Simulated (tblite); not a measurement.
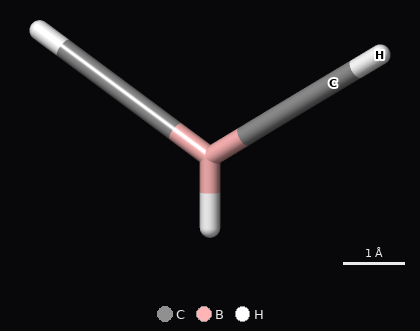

**Figure 1.** The structure as given in the input (stick view, seen at a tilt). Bond lengths as drawn: B–C 1.50 Å, B–H 1.17 Å, C–C 1.21 Å and C–H 1.05 Å.

## Run report: C$_{4}$H$_{3}$B, polarizability calculation

System: C$_{4}$H$_{3}$B.
Method: GFN1-xTB, R-SCC (tblite 0.8.0).

The geometry comes from this level: GFN2-xTB.

The input (xtb_job.py)
```python
"""GFN1-xTB finite-field polarizability"""
import json
import numpy as np
from tblite.interface import Calculator
from tblite.library import ffi
from tblite.interface import symbols_to_numbers

symbols = list(map(str, np.loadtxt("start.xyz", skiprows=2, usecols=0, dtype=str, ndmin=1)))
numbers = np.array(symbols_to_numbers(symbols))
positions = np.loadtxt("start.xyz", skiprows=2, usecols=(1, 2, 3), ndmin=2) / 0.52917721

def dipole(field):
    calc = Calculator("GFN1-xTB", numbers, positions, charge=0, uhf=0)
    calc.set("verbosity", 0)
    calc.set("accuracy", 0.01)
    calc.add("electric-field", ffi.new("double[3]", list(field)))
    return calc.singlepoint()

F = 0.001  # field step, atomic units
wfn = dipole([0.0, 0.0, 0.0])
alpha = np.array([(dipole(F * v).get('dipole') - dipole(-F * v).get('dipole')) / (2 * F) for v in np.eye(3)])
print(f"E = {wfn.get('energy'):.8f} Eh")
print("polarizability tensor (bohr^3)")
for row in alpha:
    print("".join(f"{v:12.4f}" for v in row))
w = np.linalg.eigvalsh((alpha + alpha.T) / 2)
print("principal values", np.round(w, 3), " isotropic %.3f" % w.mean())
out = {k: np.asarray(wfn.get(k)).tolist() for k in ("energy", "gradient", "charges", "dipole", "orbital-energies", "orbital-occupations")}
out.update(symbols=symbols, positions=(positions * 0.529177210903).tolist(), alpha=alpha.tolist())
json.dump(out, open("results.json", "w"))
```

File start.xyz
```
8

C      0.041030     1.945390     1.388390
C      0.393200     0.985860     0.748600
B      0.837240    -0.212670    -0.044780
C     -0.199060    -1.034970    -0.761400
C     -1.028900    -1.694440    -1.336390
H     -0.263480     2.783230     1.947260
H      1.971960    -0.502160    -0.102500
H     -1.751990    -2.270240    -1.839170
```

Command:
```bash
python xtb_job.py
```

Output
```
E = -11.32348044 Eh
polarizability tensor (bohr^3)
     31.0589      6.6486      6.8470
      6.6487     49.6940     25.9421
      6.8470     25.9415     33.7773
principal values [14.44  29.002 71.088]  isotropic 38.177
```

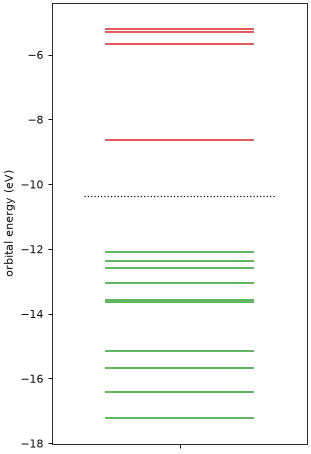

**Figure 2.** Orbital energies near the frontier; the dotted line parts filled from empty levels, and levels within 0.02 eV of each other stand side by side. Highest filled −12.08 eV, lowest empty −8.64 eV, 3.44 eV apart.

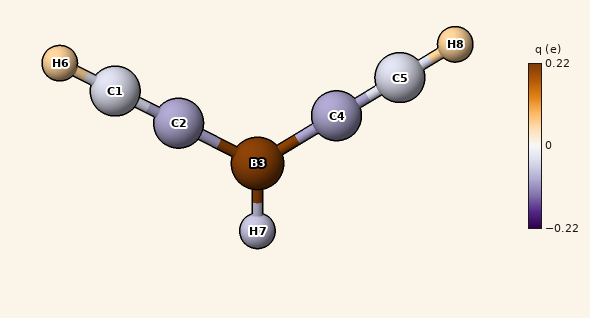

**Figure 3.** Mulliken charges, as the colour of each atom (ball-and-stick view, seen at an oblique angle; atoms are numbered from 1 in the order of the input). By element: C −0.09 to −0.04, B +0.21 and H −0.06 to +0.06 e.

Summary

```json
{"quantity": "outcome", "value": "converged"}
{"quantity": "total energy", "value": "−11.323480 hartree"}
{"quantity": "basis functions", "value": "26"}
{"quantity": "largest force", "value": "0.354 eV/Å"}
{"quantity": "HOMO", "value": "−12.08 eV"}
{"quantity": "LUMO", "value": "−8.64 eV"}
{"quantity": "dipole moment", "value": "0.63 D"}
{"quantity": "hardware", "value": "1 thread of Intel Xeon @ 2.70GHz, 189 GiB of memory available, shared host"}
{"quantity": "peak memory", "value": "0.068 GiB"}
```

The tblite run behind this (8 atoms in its input) took 0.24 s on one thread of Intel Xeon at 2.7 GHz. The machine was shared, so the time is rough.
